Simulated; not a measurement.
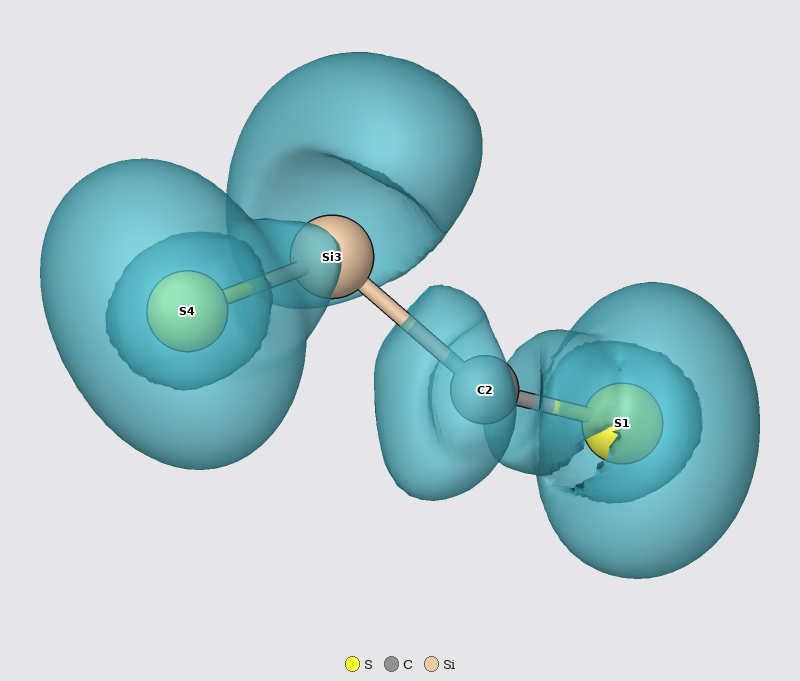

Figure 1: CS2Si (SMILES S=C=[Si]=S). Isosurface of the electron localisation function at 0.75 (cyan), seen at an oblique angle. Only the valence region is drawn (cores and ρ < 0.01 e/Å³ removed).

Method: RKS B3LYP-D4/def2-SVP.

### Where are the electrons localised?

At this value the surface marks out one region on C in which the atom's valence shell and bonds are merged, two regions on S in which the atom's valence shell and bonds are merged and one lobe on Si, pointing away from the bonds (lone pairs). Along the contacts the grid gives the following. C–S (1.55 Å): the ELF peaks at about 0.90 between the atoms; localised, covalent bonding. C–Si (1.96 Å): the ELF peaks at about 0.95 between the atoms: localised, covalent bonding.

Cost: the B3LYP-D4/def2-SVP relaxation behind this (4 atoms in its input) needed 12 s on one thread of Arm Neoverse V1, with a peak memory of 0.12 GiB. The host was shared with other jobs. The program was a development build.
